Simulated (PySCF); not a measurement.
C$_{5}$H$_{12}$B$_{2}$: NMR shielding calculation

C$_{5}$H$_{12}$B$_{2}$, computed with GIAO PBE0/pcSseg-1 NMR shielding, non-relativistic, gas phase (PySCF 2.14.0).

The run did not end well. The geometry comes from this level: GFN2-xTB, altered.

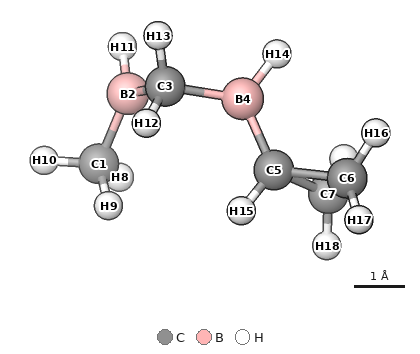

The input geometry (ball-and-stick view, seen at a tilt; atoms are numbered from 1 in the order of the input). Bond lengths as drawn: B–C 1.59 to 1.62 Å, B–H 1.21 Å, C–C 1.52 to 1.57 Å and C–H 1.11 to 1.12 Å.

### Input
```
{"job": {"kind": "nmr", "xc": "PBE0", "basis": "pcSseg-1", "pop": true, "scf": {"max_cycle": 8}}, "charge": 0, "multiplicity": 1}
C      2.656074     0.827631    -0.074023
B      2.091906    -0.469117    -0.865676
C      1.037190    -1.484218    -0.173202
B     -0.442476    -0.934551    -0.557340
C     -1.220998     0.052138     0.419371
C     -2.783745     0.016793     0.500526
C     -2.103776     1.200443    -0.179317
H      2.458871     1.763983    -0.661411
H      2.228949     0.969547     0.951329
H      3.772507     0.767282     0.030041
H      2.451242    -0.658511    -2.004656
H      1.171123    -1.504151     0.940534
H      1.173060    -2.521120    -0.579603
H     -0.951639    -1.252034    -1.606780
H     -0.733840     0.328590     1.387330
H     -3.316620    -0.723254    -0.135069
H     -3.248438     0.166047     1.500015
H     -2.086600     2.182704     0.342249
H     -2.162892     1.281325    -1.286383
```

The first line tells a small driver script what to run in PySCF; the rest is the geometry in Å.

Command:
```bash
OMP_NUM_THREADS=1 python <driver script> task.json out
```

### Log
```
final grid: 142920 points
cycle   1  E = -247.0091189615  dE =  1.657e-01  |g| = 4.256e-01  |ddm| = 3.559e+00
cycle   2  E = -247.0023954557  dE =  6.724e-03  |g| = 4.667e-01  |ddm| = 7.639e-01
cycle   3  E = -247.0610315024  dE = -5.864e-02  |g| = 2.901e-02  |ddm| = 4.133e-01
cycle   4  E = -247.0611853553  dE = -1.539e-04  |g| = 1.600e-02  |ddm| = 4.179e-02
cycle   5  E = -247.0612458122  dE = -6.046e-05  |g| = 4.634e-03  |ddm| = 1.734e-02
cycle   6  E = -247.0612511243  dE = -5.312e-06  |g| = 8.257e-04  |ddm| = 4.190e-03
cycle   7  E = -247.0612513079  dE = -1.836e-07  |g| = 1.937e-04  |ddm| = 1.025e-03
cycle   8  E = -247.0612513182  dE = -1.025e-08  |g| = 6.802e-05  |ddm| = 2.494e-04
SCF not converged, last energy = -247.0612513182
```

### What the run reported

- outcome: not converged
- total energy: −247.061251 hartree
- HOMO: −8.02 eV
- LUMO: −1.56 eV
- dipole moment: 0.93 D
- hardware: 1 CPU thread, shared host
- wall time: 17 s
- peak memory: 0.72 GiB

### Diagnosis

Some settings of this run were drawn to be unusual or wrong. The run did not converge. At least one of its steps failed, so the values that rest on that step are not results.

Hardware used: one thread of Arm Neoverse N1. The machine was shared with other jobs.
